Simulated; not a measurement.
# Is the response still linear at 0.3 V/Å? 1T-MgBr2 3 layers, AA

The dipole of a slab grows in proportion to a weak field along its normal. Does the weak-field slope carry to a strong field?

Set-up. Plane waves with PAW datasets (the program's set soft_2), PBE-D3(BJ); atoms held at their relaxed places, 18 Å of vacuum, dipole correction, cell area 12.64 Å², 12×12 k-points, smearing 0.02585 eV. Without field the slab has a gap of 4.62 eV.

```tsv
run	field (V/Å)	dipole (e·Å)
run 1	−0.10	−0.09115
run 2	0.00	0.00000
run 3	0.10	0.09115
run 4	0.30	?
```

**Question.** What value belongs in the row marked “?”, and how far can the other rows tell?

A least-squares line through the 3 rows shown has slope 0.911500 and intercept 0.000000; no row lies more than 0.00001 e·Å off it. A perfect conductor with that slope would be 180.95 × 0.91150 / 12.64 = 13.05 Å thick. At 0.30 it gives 0.911500 × 0.30 + 0.000000 = 0.27345 e·Å, beyond the rows fitted. Rounding and scatter of the rows alone allow about ±0.00001 e·Å there.

The run itself gives 0.27352 e·Å: a miss of +0.00007 e·Å. That is under 1 % of the induced dipole, so the response is still linear.

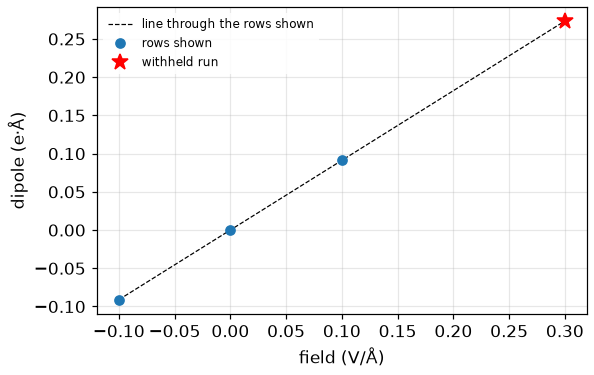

The fit and the withheld run.

Caveats: Ions are held, so this is the electronic response. Of the series that stay linear within 1 %, this collection keeps about one in seven, and it keeps all that bend.

Measured cost of this study's runs, whether or not they are used above (PBE-D3(BJ), MgBr2, 9 atoms, k-mesh 12×12×1, cutoff 420 eV), all on 4 threads of Intel Xeon at 2.50GHz (Skylake/Cascade Lake), shared host:

| run | runs | wall time |
| --- | --- | --- |
| cell relaxation | 1 | 4 min |
| SCF, bands and DOS | 1 | 41 s |
| SCF and bands | 4 | 44 to 46 s each |

[Logs are printed without paths, hosts, clocks, repeated set-up lines and the standing remarks that a program may print on its own settings, such as how far it seeks lower states.]
